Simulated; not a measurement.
## C₂H₆AlBrClF: nudged elastic band (part 2 of 2)

The same run, continued: C₂H₆AlBrClF; RHF/def2-SVP. One setting was made poor on purpose. It belongs to a series of runs on one base structure; here: band between the two ends.

Geometry of the input (Å):
```
Al -0.1398  0.1307  -0.2635
F  -0.4477  0.7833  1.2340
C  1.6491  0.1814  -1.0389
H  1.8228  -0.7740  -1.5481
H  1.6254  0.9247  -1.8458
C  2.8076  0.4902  -0.0806
H  3.7669  0.5060  -0.6030
H  2.6831  1.4618  0.4019
H  2.8842  -0.2558  0.7135
Cl -1.8494  -0.3284  -1.4048
Br 0.1161  -2.4044  1.4852
H  -0.2359  -1.4937  2.5060
```

What the program printed, continued
```
NEB iter  44: max|band force component| = 2.205e-1 eV/Å  barrier→ = 0.7820 eV  barrier← = 0.8357 eV  CI = image 3  Δτ_max = 0.0013 Å  (107 SCF iters)
NEB iter  45: max|band force component| = 9.421e-2 eV/Å  barrier→ = 0.7820 eV  barrier← = 0.8356 eV  CI = image 3  Δτ_max = 0.0015 Å  (112 SCF iters)
NEB iter  46: max|band force component| = 6.781e-2 eV/Å  barrier→ = 0.7820 eV  barrier← = 0.8356 eV  CI = image 3  Δτ_max = 0.0000 Å  (120 SCF iters)
NEB iter  47: max|band force component| = 6.511e-2 eV/Å  barrier→ = 0.7820 eV  barrier← = 0.8356 eV  CI = image 3  Δτ_max = 0.0001 Å  (91 SCF iters)
NEB iter  48: max|band force component| = 5.989e-2 eV/Å  barrier→ = 0.7820 eV  barrier← = 0.8356 eV  CI = image 3  Δτ_max = 0.0001 Å  (98 SCF iters)
NEB iter  49: max|band force component| = 5.253e-2 eV/Å  barrier→ = 0.7820 eV  barrier← = 0.8356 eV  CI = image 3  Δτ_max = 0.0001 Å  (97 SCF iters)
the calculation of the forces begins
reference -93933.66979662 eV, -3451.9986944976 hartree; 46, 46 occupied and 94, 94 virtual orbitals, 1464 factors
1464 factors; integrals over basis functions are off by at most 1.3e-3 eV
mean field -93932.89182519 eV, -3451.9701045748 hartree, gradient 4.0e-5 eV, S^2 0.000000; 1 other end points of the search recorded, 0 dependent functions left out
the calculation of the forces begins
reference -93932.89182519 eV, -3451.9701045748 hartree; 46, 46 occupied and 94, 94 virtual orbitals, 1464 factors
NEB iter  50: max|band force component| = 4.790e-2 eV/Å  barrier→ = 0.7820 eV  barrier← = 0.8356 eV  CI = image 3  Δτ_max = 0.0000 Å  (275 SCF iters)
```

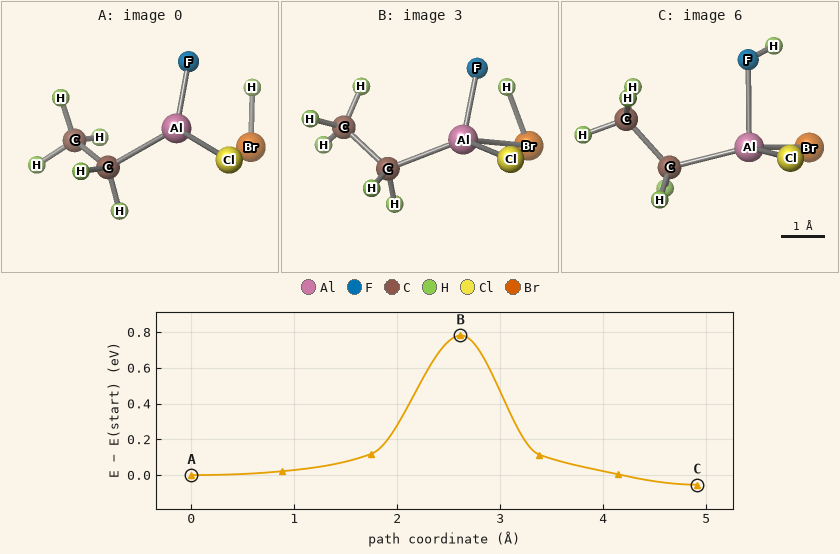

**Figure 1.** Images of the last band (counted from 0; ball-and-stick, seen at a tilt) above the energy along the path; the line is a cubic interpolation that uses the forces. The highest image is number 3, 0.782 eV above the start and 0.836 eV above the end (the climbing image); the end lies 0.054 eV below the start. The path is 4.91 Å long. The band converged in 50 iterations.

```
Total energy: -93932.89182519 eV, -3451.9701045748 hartree
Atom 0 at    -0.064359    -0.268285    -0.123000 Å, force    -0.002957     0.049640    -0.005051 eV/Å
Atom 1 at    -0.193776     0.088764     1.627661 Å, force     0.017867     0.013759    -0.005341 eV/Å
Atom 2 at     1.672737     0.041495    -0.951818 Å, force     0.005985    -0.010808    -0.000381 eV/Å
Atom 3 at     2.003859    -0.940140    -1.307337 Å, force     0.013884    -0.010383     0.004839 eV/Å
Atom 4 at     1.508734     0.622488    -1.864546 Å, force    -0.002355    -0.008640     0.005264 eV/Å
Atom 5 at     2.780925     0.696374    -0.090939 Å, force    -0.001909    -0.004504    -0.000261 eV/Å
Atom 6 at     3.712702     0.131888    -0.145964 Å, force     0.007674     0.014794    -0.021389 eV/Å
Atom 7 at     2.999978     1.706456    -0.440400 Å, force    -0.031126     0.008937     0.024236 eV/Å
Atom 8 at     2.525257     0.779661     0.967700 Å, force     0.002209    -0.033358     0.000816 eV/Å
Atom 9 at    -1.921435     0.063583    -1.053674 Å, force    -0.009231    -0.007369    -0.013986 eV/Å
Atom 10 at    -0.130501    -2.575612     1.095771 Å, force    -0.005881     0.005966     0.017686 eV/Å
Atom 11 at    -0.211821    -1.124771     1.842345 Å, force     0.005839    -0.018032    -0.006433 eV/Å
Dipole moment:     0.388673     0.022167     0.069618 e Å
this run last wrote the band of iteration 50 to [file]
```

The last band as extended XYZ (Å, eV, eV/Å)
```
12
Properties=species:S:1:pos:R:3:forces:R:3 image=0 energy=-93933.67379
Al   -0.1398    0.1307   -0.2635   -0.0031   0.0185   0.0242
F    -0.4477    0.7833    1.2340    0.0019  -0.0159  -0.0275
C     1.6491    0.1814   -1.0389   -0.0017  -0.0143  -0.0108
H     1.8228   -0.7740   -1.5481   -0.0026   0.0142   0.0056
H     1.6254    0.9247   -1.8458    0.0014  -0.0057   0.0038
C     2.8076    0.4902   -0.0806    0.0055  -0.0017  -0.0015
H     3.7669    0.5060   -0.6030   -0.0019   0.0024  -0.0007
H     2.6831    1.4618    0.4019    0.0004  -0.0008   0.0026
H     2.8842   -0.2558    0.7135   -0.0024   0.0011   0.0002
Cl   -1.8494   -0.3284   -1.4048    0.0024  -0.0002   0.0039
Br    0.1161   -2.4044    1.4852   -0.0024   0.0155   0.0123
H    -0.2359   -1.4937    2.5060    0.0025  -0.0130  -0.0121
12
Properties=species:S:1:pos:R:3:forces:R:3 image=1 energy=-93933.65240
Al   -0.1170    0.1439   -0.2134   -0.0079   0.0173  -0.0029
F    -0.3242    0.6326    1.3622   -0.0102   0.0221  -0.0042
C     1.6631    0.1265   -1.0100   -0.0017  -0.0039   0.0025
H     1.8505   -0.9026   -1.3387   -0.0024  -0.0063   0.0087
H     1.6478    0.7153   -1.9337    0.0045  -0.0090  -0.0008
C     2.8024    0.6030   -0.0953    0.0025  -0.0026  -0.0053
H     3.7820    0.3713   -0.5189    0.0028   0.0308  -0.0210
H     2.7610    1.6833    0.0585   -0.0148  -0.0063   0.0236
H     2.7589    0.1392    0.8926    0.0185  -0.0289  -0.0154
Cl   -1.8993   -0.0985   -1.3047    0.0036   0.0106  -0.0264
Br   -0.0061   -2.5662    1.3147    0.0134   0.0027   0.0100
H    -0.2369   -1.6258    2.3424   -0.0082  -0.0265   0.0311
12
Properties=species:S:1:pos:R:3:forces:R:3 image=2 energy=-93933.55517
Al   -0.0918    0.0802   -0.1473   -0.0183   0.1112  -0.0029
F    -0.2264    0.4161    1.4822   -0.0080   0.1036  -0.0360
C     1.6738    0.0853   -0.9718   -0.0010   0.0075  -0.0036
H     1.9054   -0.9568   -1.2197   -0.0248  -0.0121   0.0345
H     1.6167    0.5942   -1.9387    0.0386  -0.0204  -0.0232
C     2.8005    0.6901   -0.1079    0.0078  -0.0020  -0.0105
H     3.7600    0.2083   -0.3032    0.0217   0.0396  -0.0545
H     2.9243    1.7536   -0.3199   -0.0315   0.0182   0.0382
H     2.6110    0.6025    0.9640    0.0239  -0.0594  -0.0090
Cl   -1.9244    0.0620   -1.1754   -0.0060   0.0017  -0.0550
Br   -0.1238   -2.6792    1.1730    0.0107  -0.0345   0.0351
H    -0.2430   -1.6343    2.1204   -0.0130  -0.1536   0.0870
12
Properties=species:S:1:pos:R:3:forces:R:3 image=3 energy=-93932.89182
Al   -0.0644   -0.2683   -0.1230   -0.0030   0.0496  -0.0051
F    -0.1938    0.0888    1.6277    0.0179   0.0138  -0.0053
C     1.6727    0.0415   -0.9518    0.0060  -0.0108  -0.0004
H     2.0039   -0.9401   -1.3073    0.0139  -0.0104   0.0048
H     1.5087    0.6225   -1.8645   -0.0024  -0.0086   0.0053
C     2.7809    0.6964   -0.0909   -0.0019  -0.0045  -0.0003
H     3.7127    0.1319   -0.1460    0.0077   0.0148  -0.0214
H     3.0000    1.7065   -0.4404   -0.0311   0.0089   0.0242
H     2.5253    0.7797    0.9677    0.0022  -0.0334   0.0008
Cl   -1.9214    0.0636   -1.0537   -0.0092  -0.0074  -0.0140
Br   -0.1305   -2.5756    1.0958   -0.0059   0.0060   0.0177
H    -0.2118   -1.1248    1.8423    0.0058  -0.0180  -0.0064
12
Properties=species:S:1:pos:R:3:forces:R:3 image=4 energy=-93933.55973
Al   -0.0449   -0.5404   -0.2159    0.0125  -0.0985  -0.0259
F    -0.1131    0.0536    1.7324    0.0261  -0.0200   0.0236
C     1.6834   -0.0109   -0.9631    0.0047  -0.0211  -0.0087
H     2.0881   -0.9587   -1.3351    0.0385  -0.0006  -0.0263
H     1.4883    0.5813   -1.8622   -0.0031  -0.0117   0.0001
C     2.7485    0.6971   -0.0908   -0.0151  -0.0067   0.0042
H     3.7239    0.2188   -0.1937    0.0000   0.0245  -0.0133
H     2.8738    1.7376   -0.3944   -0.0514   0.0089   0.0335
H     2.5162    0.7086    0.9764   -0.0129  -0.0421   0.0041
Cl   -1.8885    0.2015   -0.9416    0.0176   0.0166   0.0187
Br   -0.1881   -2.7031    0.6868   -0.0096  -0.0351  -0.1179
H    -0.2054   -0.7634    2.1570   -0.0074   0.1858   0.1080
12
Properties=species:S:1:pos:R:3:forces:R:3 image=5 energy=-93933.66980
Al   -0.0434   -0.5580   -0.2432    0.0034  -0.0042   0.0023
F    -0.0060    0.0377    1.7362    0.0222   0.0081  -0.0091
C     1.7188   -0.0956   -0.9606    0.0064  -0.0156  -0.0073
H     2.1701   -1.0609   -1.2155    0.0203  -0.0150   0.0051
H     1.5691    0.4136   -1.9183    0.0189  -0.0257  -0.0158
C     2.7061    0.7185   -0.1022   -0.0104  -0.0031   0.0008
H     3.7370    0.5423   -0.4158    0.0004   0.0546  -0.0297
H     2.5216    1.7903   -0.1951   -0.0622   0.0039   0.0453
H     2.6544    0.4768    0.9618    0.0172  -0.0520  -0.0034
Cl   -1.8293    0.3910   -0.8703    0.0097   0.0185   0.0058
Br   -0.3469   -2.7311    0.5244   -0.0167  -0.0072  -0.0200
H    -0.1691   -0.7028    2.2544   -0.0093   0.0378   0.0260
12
Properties=species:S:1:pos:R:3:forces:R:3 image=6 energy=-93933.72743
Al   -0.0223   -0.5879   -0.2588   -0.0065  -0.0019  -0.0073
F     0.0944    0.0514    1.7133    0.0044   0.0171  -0.0125
C     1.7534   -0.1694   -0.9723    0.0052   0.0021   0.0193
H     2.2610   -1.1152   -1.1900    0.0012  -0.0006  -0.0002
H     1.6042    0.3144   -1.9438   -0.0037  -0.0008  -0.0070
C     2.6652    0.7123   -0.1027    0.0131   0.0035   0.0087
H     3.6222    0.9026   -0.5943   -0.0125   0.0011   0.0037
H     2.2124    1.6848    0.1072    0.0031  -0.0117  -0.0029
H     2.8876    0.2442    0.8599   -0.0082   0.0057  -0.0181
Cl   -1.7348    0.5143   -0.8509    0.0106  -0.0066   0.0052
Br   -0.4863   -2.7278    0.4921   -0.0023   0.0102  -0.0033
H    -0.1746   -0.6019    2.2962   -0.0044  -0.0181   0.0143
```

Results in brief

| quantity | value |
| --- | --- |
| outcome | converged |
| highest image above the start | 0.782 eV |
| highest image above the end | 0.836 eV |
| wall time | 3.9 min (CPU time 14 min) |
| peak memory | 0.4 GiB |

Remarks

A deliberately poor setting: step length. Whether the highest image is a saddle point, and of what order, was not checked.

Hardware used: 4 threads of Intel Xeon 6975P-C (Granite Rapids). The host was shared with other jobs. The program was a development build.
